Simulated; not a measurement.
Run report: PaS, single-point calculation (part 1 of 2)

The run: single-point calculation of PaS (P4₂/mmc, 4 atoms in the cell). Method and program: DFT PBE+U, scalar-relativistic, plane waves, PAW, Ueff = 3 eV on Pa f, spin-polarised.

The structure was built on a prototype by a generator; it need not be a known phase. Figures and captions count atoms from 1; the log counts them from 0 in places.

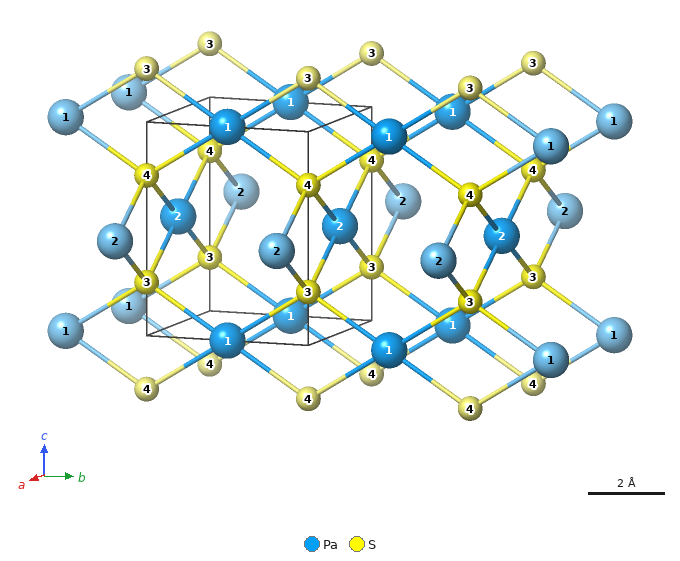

Figure 1. The input geometry (ball-and-stick view of the cell of the calculation, repeated 1 × 2 × 1, seen slightly off an axis; neighbours outside the cell are drawn fainter; atoms are numbered from 1 in the order of the input).

## Input file
```yaml
crystal:
  lattice:
    - [4.5983857595, 0.0, 0.0]
    - [0.0, 4.5983857595, 0.0]
    - [0.0, 0.0, 5.7250010466]
  atoms:
    - { symbol: Pa, position: [0.0, 0.5, 0.0], spin: 2.0 }
    - { symbol: Pa, position: [0.5, 0.0, 0.5], spin: 2.0 }
    - { symbol: S, position: [0.0, 0.0, 0.25] }
    - { symbol: S, position: [0.0, 0.0, 0.75] }
basis:
  ecutwfc: 420
  ecutrho_ratio: 4
kpoints:
  mp_grid: { grid: [4, 4, 4] }
hamiltonian:
  xc: pbe
  hubbard: { sites: [{ species: Pa, l: f, u_eff: 3.0 }] }
scf:
  occupations: { method: gaussian, width: 0.05 }
  lower_state_search: "off"
output:
  forces: true
  stress: true
  eigenvalues: true
  populations: true
  hubbard: { sites: [{ species: Pa, l: f }] }
magnetization:
  spin_polarized: true
checkpoint:
  read: start.run
  write: ck
  compress: false
  write_wavefunctions: false
  write_every: 100000
```

## Output
```
checkpoint.read: the saved state is not known to keep all of this run's symmetry; the run is made under 4 of its 16 symmetry operations, on 30 k-points of its mesh in the place of 18
Pa: projections on atomic orbitals take those of the free atom [Xe 4f14 5d10] 5f2 6s2 6p6 6d1 7s2, of charge +0.00 (hamiltonian.pseudopotentials.projection_atoms); the dataset's partial waves leave at most 6.5e-5 of an orbital's norm unspanned inside its sphere
S: projections on atomic orbitals take those of the free atom [Ne] 3s2 3p4, of charge +0.00 (hamiltonian.pseudopotentials.projection_atoms); the dataset's partial waves leave at most 1.6e-7 of an orbital's norm unspanned inside its sphere
band count auto-derived: 37 (N_el = 38.0; filled up to band 19; 26 by the electrons, moments and atoms)
Engine: dft, x86_64-unknown-linux-gnu
Pseudopotentials: kind: paw
Pseudopotential: Pa, paw, valence charge 13, recommended cutoff 420 eV (normal), Pa.paw
Pseudopotential: S, paw, valence charge 6, recommended cutoff 420 eV (normal), S.paw
Functional definition: PBE
  parameter kappa = 0.804
  parameter beta = 0.06672455060314922
  exchange = pbe_x(kappa = kappa, mu = beta*pi^2/3)
  correlation = pbe_c(beta = beta)
Crystal: 4 atoms, lattice volume = 121.056 Å³
Basis set: ecut = 420 eV, 2379 PW (Γ), exchange–correlation on 64×64×80 points (8 copies of the dense FFT grid, shifted against one another)
Bands: 37, of which v1, the nominal top of the filled ones, is band 19 counted from 1 (18 counted from 0)
Symmetry: 4 space group operations
k-points: 30 of 64
Non-local potential: Pa, projectors of the file, l = 0: 3, l = 1: 2, l = 2: 2, l = 3: 3
Non-local potential: S, projectors of the file, l = 0: 2, l = 1: 2, l = 2: 2
PAW form: soft (Blöchl's): semilocal exchange-correlation on the pseudo side does not see the compensation charge
PAW one-centre angular grid: Pa, 590 points (default); XC on 64 Gauss nodes
PAW one-centre angular grid: S, 110 points (default); XC on 64 Gauss nodes
Initial density: read from a saved state, or passed on in memory by an earlier SCF of this step, an earlier step, the calling program or the single point that the run made first
Stability of the state it starts from, as read at its close in the collinear treatment: could not be told (lowest Ritz value 0.0096 of the free energy's curvature over one without interaction, by its minimisation under the symmetry group of the SCF that read it); nothing settles its magnetic order
Starting moments: Σ|m| = 4 μB on 2 of 4 sites; this step starts from the density that it was given
Initial wavefunctions: pseudopotential atomic-orbital guess
Functional: x = pbe(κ = 0.804, μ = 0.2195149727645171), c = pbe(β = 0.06672455060314922)
iter 1 solved again at ethr=1.13e-5 eV; its pass at ethr=3.10e-3 eV (dr2=4.31e-3 eV) is discarded
SCF iter   1: F=—  HF=-29099.253188 eV  |F-HF|=—  |Δ(HF+E_count)|=         —  Δρ=1.26e-3 (↑1.26e-3 ↓7.46e-4)  dr2=4.51e-3  dr2_m=4.57e-4  M=2.945 μB ∫|m|=3.133 μB  β_m=0.30  ethr=1.13e-5  ⟨swp⟩=2.1  Hψ=13578  notcnv=0
preconditioner: auto → Kerker (q_TF=auto, 2.249 Å⁻¹)  [metal: Δε(μ)=0.011 eV  Ē_g=6.964 eV  σ=0.050 eV  W_gap=0.12  n_scr=28 (ndim 8)  ℏωp=15.8 eV  f_vac=0.000  D(μ)=4.39/eV (n_scr^D=28)]
spin=Collinear: Kerker preconditioning applied to the charge; magnetization (m = ρ↑ − ρ↓) channel mixes plain (no charge-response kernel on spin).
SCF iter   2: F=—  HF=-29099.253689 eV  |F-HF|=—  |Δ(HF+E_count)|=   5.00e-4  Δρ=9.58e-4 (↑9.58e-4 ↓5.91e-4)  dr2=2.45e-3  dr2_m=2.81e-4  M=2.935 μB ∫|m|=3.123 μB  β_m=0.65  ethr=1.13e-5  ⟨swp⟩=1.0  Hψ=2221  notcnv=0
SCF iter   3: F=—  HF=-29099.254876 eV  |F-HF|=—  |Δ(HF+E_count)|=   1.19e-3  Δρ=2.69e-4 (↑2.69e-4 ↓1.76e-4)  dr2=1.69e-4  dr2_m=2.80e-5  M=2.901 μB ∫|m|=3.086 μB  β_m=0.80  ethr=6.45e-6  ⟨swp⟩=2.2  Hψ=2924  notcnv=0
SCF iter   4: F=—  HF=-29099.255123 eV  |F-HF|=—  |Δ(HF+E_count)|=   2.48e-4  Δρ=1.31e-4 (↑1.31e-4 ↓8.47e-5)  dr2=3.52e-5  dr2_m=7.51e-6  M=2.883 μB ∫|m|=3.066 μB  β_m=0.90  ethr=4.46e-7  ⟨swp⟩=2.1  Hψ=3197  notcnv=0
SCF iter   5: F=—  HF=-29099.255312 eV  |F-HF|=—  |Δ(HF+E_count)|=   1.89e-4  Δρ=1.20e-4 (↑1.20e-4 ↓3.34e-5)  dr2=2.12e-5  dr2_m=4.50e-6  M=2.867 μB ∫|m|=3.047 μB  β_m=0.70  ethr=9.26e-8  ⟨swp⟩=2.0  Hψ=3377  notcnv=0
SCF iter   6: F=—  HF=-29099.255470 eV  |F-HF|=—  |Δ(HF+E_count)|=   1.57e-4  Δρ=7.92e-5 (↑7.92e-5 ↓2.21e-5)  dr2=3.52e-6  dr2_m=2.12e-6  M=2.854 μB ∫|m|=3.033 μB  β_m=0.97  ethr=5.57e-8  ⟨swp⟩=2.0  Hψ=3381  notcnv=0
SCF iter   7: F=—  HF=-29099.255603 eV  |F-HF|=—  |Δ(HF+E_count)|=   1.34e-4  Δρ=5.55e-5 (↑5.55e-5 ↓2.30e-5)  dr2=2.76e-6  dr2_m=1.15e-6  M=2.843 μB ∫|m|=3.021 μB  β_m=0.99  ethr=9.27e-9  ⟨swp⟩=3.4  Hψ=4135  notcnv=0
SCF iter   8: F=—  HF=-29099.255686 eV  |F-HF|=—  |Δ(HF+E_count)|=   8.24e-5  Δρ=4.85e-5 (↑4.85e-5 ↓1.56e-5)  dr2=1.91e-6  dr2_m=7.97e-7  M=2.838 μB ∫|m|=3.016 μB  β_m=0.99  ethr=7.25e-9  ⟨swp⟩=3.0  Hψ=3797  notcnv=0
SCF iter   9: F=—  HF=-29099.255733 eV  |F-HF|=—  |Δ(HF+E_count)|=   4.68e-5  Δρ=4.40e-5 (↑4.40e-5 ↓9.32e-6)  dr2=9.31e-7  dr2_m=6.34e-7  M=2.837 μB ∫|m|=3.014 μB  β_m=1.00  ethr=5.01e-9  ⟨swp⟩=2.1  Hψ=3369  notcnv=0
SCF iter  10: F=—  HF=-29099.255776 eV  |F-HF|=—  |Δ(HF+E_count)|=   4.37e-5  Δρ=4.53e-5 (↑4.53e-5 ↓5.29e-6)  dr2=1.65e-6  dr2_m=5.91e-7  M=2.838 μB ∫|m|=3.015 μB  β_m=0.87  ethr=2.45e-9  ⟨swp⟩=2.5  Hψ=3410  notcnv=0
SCF iter  11: F=—  HF=-29099.255833 eV  |F-HF|=—  |Δ(HF+E_count)|=   5.67e-5  Δρ=3.86e-5 (↑3.86e-5 ↓4.84e-6)  dr2=5.16e-7  dr2_m=4.45e-7  M=2.842 μB ∫|m|=3.019 μB  β_m=1.00  ethr=2.45e-9  ⟨swp⟩=3.2  Hψ=3925  notcnv=0
SCF iter  12: F=—  HF=-29099.255867 eV  |F-HF|=—  |Δ(HF+E_count)|=   3.35e-5  Δρ=3.76e-5 (↑3.76e-5 ↓4.11e-6)  dr2=4.60e-7  dr2_m=4.26e-7  M=2.844 μB ∫|m|=3.022 μB  β_m=1.00  ethr=1.36e-9  ⟨swp⟩=2.6  Hψ=3842  notcnv=0
SCF iter  13: F=—  HF=-29099.255907 eV  |F-HF|=—  |Δ(HF+E_count)|=   4.00e-5  Δρ=3.73e-5 (↑3.73e-5 ↓5.26e-6)  dr2=5.66e-7  dr2_m=4.31e-7  M=2.846 μB ∫|m|=3.024 μB  β_m=0.58  ethr=1.21e-9  ⟨swp⟩=3.2  Hψ=3870  notcnv=0
SCF iter  14: F=—  HF=-29099.255949 eV  |F-HF|=—  |Δ(HF+E_count)|=   4.19e-5  Δρ=3.62e-5 (↑3.62e-5 ↓5.71e-6)  dr2=4.26e-7  dr2_m=4.12e-7  M=2.849 μB ∫|m|=3.027 μB  β_m=0.53  ethr=1.21e-9  ⟨swp⟩=3.2  Hψ=4107  notcnv=0
SCF iter  15: F=—  HF=-29099.255992 eV  |F-HF|=—  |Δ(HF+E_count)|=   4.39e-5  Δρ=3.55e-5 (↑3.55e-5 ↓6.02e-6)  dr2=4.20e-7  dr2_m=3.96e-7  M=2.852 μB ∫|m|=3.030 μB  β_m=0.06  ethr=1.12e-9  ⟨swp⟩=3.3  Hψ=4266  notcnv=0
SCF iter  16: F=—  HF=-29099.256018 eV  |F-HF|=—  |Δ(HF+E_count)|=   2.54e-5  Δρ=3.43e-5 (↑3.43e-5 ↓6.20e-6)  dr2=3.81e-7  dr2_m=3.73e-7  M=2.854 μB ∫|m|=3.032 μB  β_m=0.15  ethr=1.10e-9  ⟨swp⟩=2.1  Hψ=3385  notcnv=0
SCF iter  17: F=—  HF=-29099.256118 eV  |F-HF|=—  |Δ(HF+E_count)|=   9.98e-5  Δρ=3.44e-5 (↑3.44e-5 ↓5.10e-6)  dr2=4.30e-7  dr2_m=3.63e-7  M=2.861 μB ∫|m|=3.040 μB  β_m=0.58  ethr=1.00e-9  ⟨swp⟩=3.1  Hψ=4477  notcnv=0
SCF iter  18: F=—  HF=-29099.256292 eV  |F-HF|=—  |Δ(HF+E_count)|=   1.74e-4  Δρ=6.10e-5 (↑6.10e-5 ↓7.09e-6)  dr2=1.62e-6  dr2_m=1.09e-6  M=2.876 μB ∫|m|=3.056 μB  β_m=0.58  ethr=1.00e-9  ⟨swp⟩=4.2  Hψ=5145  notcnv=0  recentre
SCF iter  19: F=—  HF=-29099.256296 eV  |F-HF|=—  |Δ(HF+E_count)|=   3.85e-6  Δρ=6.42e-5 (↑6.42e-5 ↓6.55e-6)  dr2=2.03e-6  dr2_m=1.20e-6  M=2.876 μB ∫|m|=3.055 μB  β_m=0.06  ethr=1.00e-9  ⟨swp⟩=2.0  Hψ=3372  notcnv=0
SCF iter  20: F=—  HF=-29099.256325 eV  |F-HF|=—  |Δ(HF+E_count)|=   2.95e-5  Δρ=1.01e-4 (↑1.01e-4 ↓2.59e-5)  dr2=6.44e-6  dr2_m=3.15e-6  M=2.881 μB ∫|m|=3.061 μB  β_m=0.04  ethr=1.00e-9  ⟨swp⟩=3.2  Hψ=4485  notcnv=0  recentre
SCF iter  21: F=—  HF=-29099.256351 eV  |F-HF|=—  |Δ(HF+E_count)|=   2.59e-5  Δρ=7.18e-5 (↑7.18e-5 ↓2.57e-5)  dr2=4.93e-6  dr2_m=1.60e-6  M=2.883 μB ∫|m|=3.063 μB  β_m=0.08  ethr=1.00e-9  ⟨swp⟩=3.1  Hψ=4445  notcnv=0
SCF iter  22: F=—  HF=-29099.256221 eV  |F-HF|=—  |Δ(HF+E_count)|=   1.31e-4  Δρ=3.01e-4 (↑3.01e-4 ↓4.89e-5)  dr2=3.77e-5  dr2_m=2.62e-5  M=2.909 μB ∫|m|=3.093 μB  β_m=0.23  ethr=1.00e-9  ⟨swp⟩=4.2  Hψ=5745  notcnv=0  recentre
SCF iter  23: F=—  HF=-29099.256400 eV  |F-HF|=—  |Δ(HF+E_count)|=   1.79e-4  Δρ=1.37e-4 (↑1.37e-4 ↓2.13e-5)  dr2=8.43e-6  dr2_m=5.47e-6  M=2.892 μB ∫|m|=3.074 μB  β_m=0.38  ethr=1.00e-9  ⟨swp⟩=4.0  Hψ=5281  notcnv=0
SCF iter  24: F=—  HF=-29099.256371 eV  |F-HF|=—  |Δ(HF+E_count)|=   2.88e-5  Δρ=1.39e-4 (↑1.39e-4 ↓2.28e-5)  dr2=8.07e-6  dr2_m=5.63e-6  M=2.888 μB ∫|m|=3.070 μB  β_m=0.37  ethr=1.00e-9  ⟨swp⟩=3.1  Hψ=4294  notcnv=0
SCF iter  25: F=—  HF=-29099.256339 eV  |F-HF|=—  |Δ(HF+E_count)|=   3.20e-5  Δρ=6.61e-5 (↑6.61e-5 ↓1.08e-5)  dr2=2.29e-6  dr2_m=1.28e-6  M=2.881 μB ∫|m|=3.061 μB  β_m=0.60  ethr=1.00e-9  ⟨swp⟩=3.2  Hψ=4487  notcnv=0
SCF iter  26: F=—  HF=-29099.256239 eV  |F-HF|=—  |Δ(HF+E_count)|=   1.00e-4  Δρ=3.92e-5 (↑3.92e-5 ↓6.83e-6)  dr2=7.66e-7  dr2_m=4.23e-7  M=2.873 μB ∫|m|=3.052 μB  β_m=0.80  ethr=1.00e-9  ⟨swp⟩=3.3  Hψ=4501  notcnv=0
SCF iter  27: F=—  HF=-29099.256270 eV  |F-HF|=—  |Δ(HF+E_count)|=   3.17e-5  Δρ=6.96e-5 (↑6.96e-5 ↓1.01e-5)  dr2=2.22e-6  dr2_m=1.38e-6  M=2.875 μB ∫|m|=3.055 μB  β_m=0.15  ethr=1.00e-9  ⟨swp⟩=3.2  Hψ=4393  notcnv=0  recentre
SCF iter  28: F=—  HF=-29099.256290 eV  |F-HF|=—  |Δ(HF+E_count)|=   1.96e-5  Δρ=6.79e-5 (↑6.79e-5 ↓1.61e-5)  dr2=2.22e-6  dr2_m=1.43e-6  M=2.876 μB ∫|m|=3.056 μB  β_m=0.14  ethr=1.00e-9  ⟨swp⟩=2.2  Hψ=3340  notcnv=0
SCF iter  29: F=—  HF=-29099.256352 eV  |F-HF|=—  |Δ(HF+E_count)|=   6.25e-5  Δρ=7.32e-5 (↑7.32e-5 ↓1.56e-5)  dr2=2.86e-6  dr2_m=1.62e-6  M=2.882 μB ∫|m|=3.062 μB  β_m=0.04  ethr=1.00e-9  ⟨swp⟩=3.0  Hψ=4420  notcnv=0
SCF iter  30: F=—  HF=-29099.256417 eV  |F-HF|=—  |Δ(HF+E_count)|=   6.47e-5  Δρ=5.29e-5 (↑5.29e-5 ↓1.77e-5)  dr2=2.33e-6  dr2_m=9.05e-7  M=2.889 μB ∫|m|=3.071 μB  β_m=0.22  ethr=1.00e-9  ⟨swp⟩=3.0  Hψ=4419  notcnv=0
SCF iter  31: F=—  HF=-29099.256632 eV  |F-HF|=—  |Δ(HF+E_count)|=   2.14e-4  Δρ=6.70e-5 (↑6.70e-5 ↓2.29e-5)  dr2=3.54e-6  dr2_m=1.46e-6  M=2.902 μB ∫|m|=3.085 μB  β_m=0.66  ethr=1.00e-9  ⟨swp⟩=4.1  Hψ=5284  notcnv=0
SCF iter  32: F=—  HF=-29099.256713 eV  |F-HF|=—  |Δ(HF+E_count)|=   8.11e-5  Δρ=6.04e-5 (↑6.04e-5 ↓2.04e-5)  dr2=3.21e-6  dr2_m=1.21e-6  M=2.908 μB ∫|m|=3.091 μB  β_m=0.83  ethr=1.00e-9  ⟨swp⟩=3.4  Hψ=4505  notcnv=0  defer=4
SCF iter  33: F=—  HF=-29099.256677 eV  |F-HF|=—  |Δ(HF+E_count)|=   3.59e-5  Δρ=7.96e-5 (↑7.96e-5 ↓1.21e-5)  dr2=3.04e-6  dr2_m=1.87e-6  M=2.898 μB ∫|m|=3.080 μB  β_m=0.08  ethr=1.00e-9  ⟨swp⟩=3.1  Hψ=4415  notcnv=0  defer=6
SCF iter  34: F=—  HF=-29099.256738 eV  |F-HF|=—  |Δ(HF+E_count)|=   6.08e-5  Δρ=3.12e-5 (↑3.12e-5 ↓1.02e-5)  dr2=9.47e-7  dr2_m=3.30e-7  M=2.902 μB ∫|m|=3.084 μB  β_m=0.10  ethr=1.00e-9  ⟨swp⟩=3.0  Hψ=4416  notcnv=0  defer=8
SCF iter  35: F=—  HF=-29099.256793 eV  |F-HF|=—  |Δ(HF+E_count)|=   5.54e-5  Δρ=2.53e-5 (↑2.53e-5 ↓7.88e-6)  dr2=2.95e-7  dr2_m=2.15e-7  M=2.906 μB ∫|m|=3.088 μB  β_m=0.42  ethr=1.00e-9  ⟨swp⟩=3.2  Hψ=4406  notcnv=0  defer=8
SCF iter  36: F=—  HF=-29099.256686 eV  |F-HF|=—  |Δ(HF+E_count)|=   1.07e-4  Δρ=2.12e-4 (↑2.12e-4 ↓1.41e-5)  dr2=1.58e-5  dr2_m=1.26e-5  M=2.920 μB ∫|m|=3.104 μB  β_m=0.86  ethr=7.76e-10  ⟨swp⟩=4.3  Hψ=5633  notcnv=0  defer=28  recentre
SCF iter  37: F=—  HF=-29099.256811 eV  |F-HF|=—  |Δ(HF+E_count)|=   1.25e-4  Δρ=2.99e-5 (↑2.99e-5 ↓2.76e-6)  dr2=6.50e-7  dr2_m=2.61e-7  M=2.906 μB ∫|m|=3.088 μB  β_m=0.93  ethr=7.76e-10  ⟨swp⟩=4.2  Hψ=5592  notcnv=0  defer=28
SCF iter  38: F=—  HF=-29099.256822 eV  |F-HF|=—  |Δ(HF+E_count)|=   1.14e-5  Δρ=3.94e-5 (↑3.94e-5 ↓2.18e-6)  dr2=8.34e-7  dr2_m=4.34e-7  M=2.906 μB ∫|m|=3.088 μB  β_m=0.97  ethr=7.76e-10  ⟨swp⟩=3.3  Hψ=4108  notcnv=0  defer=16
SCF iter  39: F=—  HF=-29099.256875 eV  |F-HF|=—  |Δ(HF+E_count)|=   5.24e-5  Δρ=2.10e-5 (↑2.10e-5 ↓2.35e-6)  dr2=1.65e-7  dr2_m=1.24e-7  M=2.908 μB ∫|m|=3.091 μB  β_m=0.98  ethr=7.76e-10  ⟨swp⟩=3.7  Hψ=4324  notcnv=0  defer=16
SCF iter  40: F=—  HF=-29099.256908 eV  |F-HF|=—  |Δ(HF+E_count)|=   3.34e-5  Δρ=8.98e-6 (↑8.98e-6 ↓1.77e-6)  dr2=3.48e-8  dr2_m=2.51e-8  M=2.911 μB ∫|m|=3.094 μB  β_m=0.99  ethr=2.63e-10  ⟨swp⟩=5.7  Hψ=12940  notcnv=0
SCF iter  41: F=—  HF=-29099.256920 eV  |F-HF|=—  |Δ(HF+E_count)|=   1.15e-5  Δρ=2.95e-5 (↑2.95e-5 ↓2.42e-6)  dr2=3.32e-7  dr2_m=2.44e-7  M=2.912 μB ∫|m|=3.095 μB  β_m=0.16  ethr=9.16e-11  ⟨swp⟩=7.8  Hψ=10777  notcnv=0  recentre
SCF iter  42: F=—  HF=-29099.256920 eV  |F-HF|=—  |Δ(HF+E_count)|=   4.98e-7  Δρ=8.31e-6 (↑8.31e-6 ↓1.33e-6)  dr2=3.35e-8  dr2_m=2.01e-8  M=2.913 μB ∫|m|=3.095 μB  β_m=0.71  ethr=9.16e-11  ⟨swp⟩=2.6  Hψ=8596  notcnv=0
SCF iter  43: F=—  HF=-29099.256930 eV  |F-HF|=—  |Δ(HF+E_count)|=   9.78e-6  Δρ=5.20e-5 (↑5.20e-5 ↓2.36e-6)  dr2=1.16e-6  dr2_m=7.49e-7  M=2.917 μB ∫|m|=3.100 μB  β_m=1.00  ethr=8.81e-11  ⟨swp⟩=9.9  Hψ=13352  notcnv=0  recentre
SCF iter  44: F=—  HF=-29099.256898 eV  |F-HF|=—  |Δ(HF+E_count)|=   3.17e-5  Δρ=6.80e-5 (↑6.80e-5 ↓2.01e-6)  dr2=1.91e-6  dr2_m=1.28e-6  M=2.911 μB ∫|m|=3.094 μB  β_m=0.37  ethr=8.81e-11  ⟨swp⟩=4.5  Hψ=5479  notcnv=0
SCF iter  45: F=—  HF=-29099.256927 eV  |F-HF|=—  |Δ(HF+E_count)|=   2.84e-5  Δρ=2.97e-5 (↑2.97e-5 ↓1.52e-6)  dr2=3.55e-7  dr2_m=2.46e-7  M=2.913 μB ∫|m|=3.096 μB  β_m=0.79  ethr=8.81e-11  ⟨swp⟩=4.0  Hψ=4879  notcnv=0
SCF iter  46: F=—  HF=-29099.256943 eV  |F-HF|=—  |Δ(HF+E_count)|=   1.65e-5  Δρ=5.13e-6 (↑5.13e-6 ↓1.01e-6)  dr2=8.77e-9  dr2_m=8.16e-9  M=2.915 μB ∫|m|=3.098 μB  β_m=1.00  ethr=8.81e-11  ⟨swp⟩=4.3  Hψ=11850  notcnv=0
SCF iter  47: F=—  HF=-29099.256944 eV  |F-HF|=—  |Δ(HF+E_count)|=   7.62e-7  Δρ=1.12e-5 (↑1.12e-5 ↓6.65e-7)  dr2=6.06e-8  dr2_m=3.49e-8  M=2.915 μB ∫|m|=3.098 μB  β_m=1.00  ethr=2.31e-11  ⟨swp⟩=6.8  Hψ=9659  notcnv=0  recentre
SCF iter  48: F=—  HF=-29099.256945 eV  |F-HF|=—  |Δ(HF+E_count)|=   6.44e-7  Δρ=5.24e-6 (↑5.24e-6 ↓3.51e-7)  dr2=9.14e-9  dr2_m=7.80e-9  M=2.915 μB ∫|m|=3.099 μB  β_m=1.00  ethr=2.31e-11  ⟨swp⟩=6.1  Hψ=8684  notcnv=0
```

The PBE+U single point behind this (4 atoms in its input) took 79 s (wall time) on 2 threads (processor not recorded). The program was a development build.
